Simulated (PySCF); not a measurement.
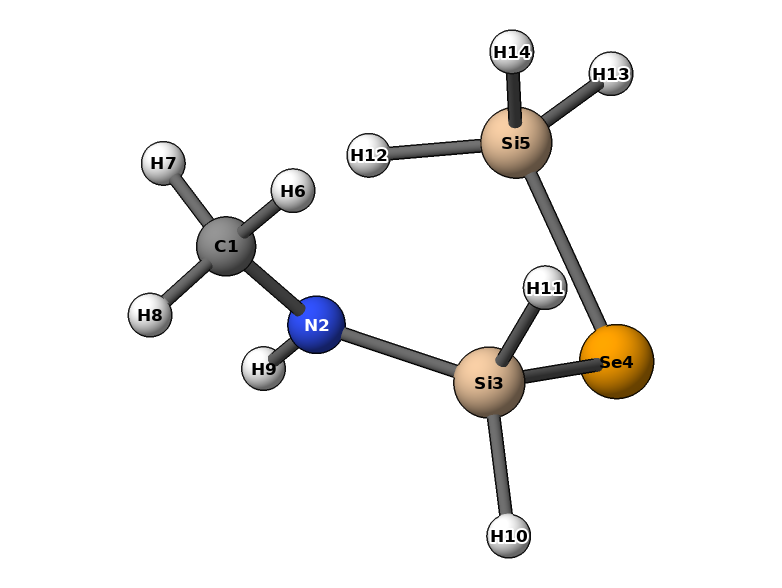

The questions are on Mulliken charges. The computed structure is the end point of a PBE0-D3(BJ)/def2-SVP optimisation. No frequency run is at hand to confirm it as a minimum. Method: PBE0/pcSseg-1 in chloroform (IEF-PCM) (PySCF 2.14.0).

Give the Mulliken charges atom by atom.

| atom | value (e) |
| --- | --- |
| C1 | −0.10 |
| N2 | −0.71 |
| Si3 | 0.75 |
| Se4 | −0.65 |
| Si5 | 0.49 |
| H6 | 0.12 |
| H7 | 0.12 |
| H8 | 0.12 |
| H9 | 0.22 |
| H10 | −0.09 |
| H11 | −0.08 |
| H12 | −0.07 |
| H13 | −0.07 |
| H14 | −0.06 |

Mulliken values depend strongly on the basis set and can even reverse the polarity of a bond.

The PBE0/pcSseg-1 NMR shielding run behind this (14 atoms in its input) took 56 s (wall time) on one thread (processor not recorded).
